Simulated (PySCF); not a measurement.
# PH2 (SMILES [PH2]): U-r2SCAN/6-31G(d) (spherical functions)

What is the vertical doublet–quartet gap of PH2 at U-r2SCAN/6-31G* (spherical functions)? 

The results are computed with PySCF 2.14.0.

6 further runs of the same task are left out: 6 set aside as unsound or not needed.

## (1) The system as given

PH2 has 3 atoms, charge 0, and is taken as a doublet. SMILES: `[PH2]`. The shape is that of a GFN2-xTB optimisation.

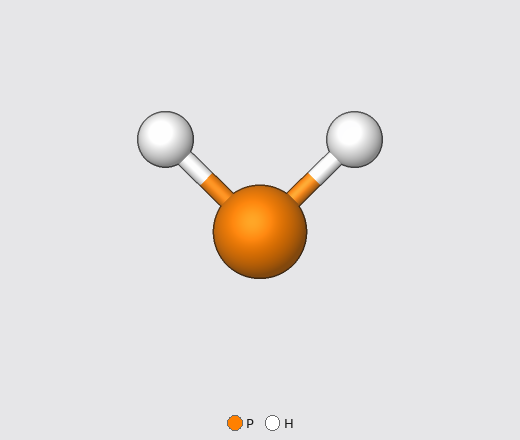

Viewed from a chosen angle; phosphorus orange, hydrogen white.

## (2) The energy at U-r2SCAN/6-31G(d) (spherical functions)

The input, input.py:

```python
from pyscf import gto, dft

mol = gto.Mole()
mol.atom = '''
P      0.972207    -0.572115     0.477496
H      0.210723     1.941429     0.325827
H     -1.182931    -1.369333    -0.803323
'''
mol.max_memory = 1860
mol.verbose = 3
mol.basis = '6-31g*'
mol.spin = 1
mol.unit = 'bohr'
mol.build()

mf = dft.UKS(mol)
mf.xc = 'r2scan'
mf.grids.level = 5
mf.conv_tol = 1e-10
mf.kernel()
if not mf.converged:
    mf = mf.newton().run(mf.mo_coeff, mf.mo_occ)

energy = mf.e_tot
print('Final energy', energy)
```

Started as:

```sh
$ OMP_NUM_THREADS=1 python input.py
```

Output:

```text
converged SCF energy = -342.450459191305  <S^2> = 0.75662333  2S+1 = 2.0066124
Final energy -342.4504591913048
```

Wall time 3.3 s (1 thread of Arm Neoverse V2, shared host); peak memory 0.2 GiB.

## (3) The quartet at the same level

The input, calc.py:

```python
from pyscf import gto, dft

mol = gto.M(
    atom='P 0.514470 -0.302750 0.252680; H 0.111510 1.027360 0.172420; H -0.625980 -0.724620 -0.425100',
    spin=3,
    max_memory=1860,
    verbose=3,
    basis='6-31g*',
)

myscf = dft.UKS(mol)
myscf.xc = 'r2scan'
myscf.conv_tol = 1e-10
myscf.grids.level = 5
myscf.kernel()
if not myscf.converged:
    myscf = myscf.newton().run(myscf.mo_coeff, myscf.mo_occ)

e_tot = myscf.e_tot
print(f'total energy: {e_tot:.8f} hartree')
```

Started as:

```sh
$ OMP_NUM_THREADS=1 python calc.py
```

Output:

```text
WARN: HOMO -0.00517771944761702 >= LUMO -0.312500367250853

WARN: HOMO -0.0566067421521641 >= LUMO -0.230738323529158

WARN: HOMO -0.0481564698004051 >= LUMO -0.208359184000101

WARN: HOMO -0.0508479297605937 >= LUMO -0.208967313018901

WARN: HOMO -0.0507501023456391 >= LUMO -0.208459462894692

WARN: HOMO -0.050708294020346 >= LUMO -0.208332241436688

WARN: HOMO -0.050727901582803 >= LUMO -0.208357382077257

WARN: HOMO -0.0507265476285312 >= LUMO -0.20835514385533

WARN: HOMO -0.0507267559294886 >= LUMO -0.208355442746667

converged SCF energy = -342.221269587835  <S^2> = 3.7526291  2S+1 = 4.0013143
total energy: -342.22126959 hartree
```

Wall time 3 s (1 thread of Arm Neoverse V2, shared host); peak memory 0.2 GiB.

## (4) Outcome

At U-r2SCAN/6-31G* (spherical functions):

| quantity | value |
| --- | --- |
| doublet: total energy | -342.45046 Eh |
| doublet: dipole moment | 1.06 D |
| doublet: HOMO energy (highest over α and β) | -6.36 eV |
| doublet: LUMO energy (lowest over α and β) | -3.55 eV |
| doublet: ⟨S²⟩ | 0.757 |
| quartet: total energy | -342.22127 Eh |
| quartet: dipole moment | 0.22 D |
| quartet: HOMO energy (highest over α and β) | -1.38 eV |
| quartet: ⟨S²⟩ | 3.753 |
| vertical energy of the quartet above the doublet | 6.237 eV |

In words: At this shape the quartet lies 6.24 eV (144 kcal/mol) above the doublet.
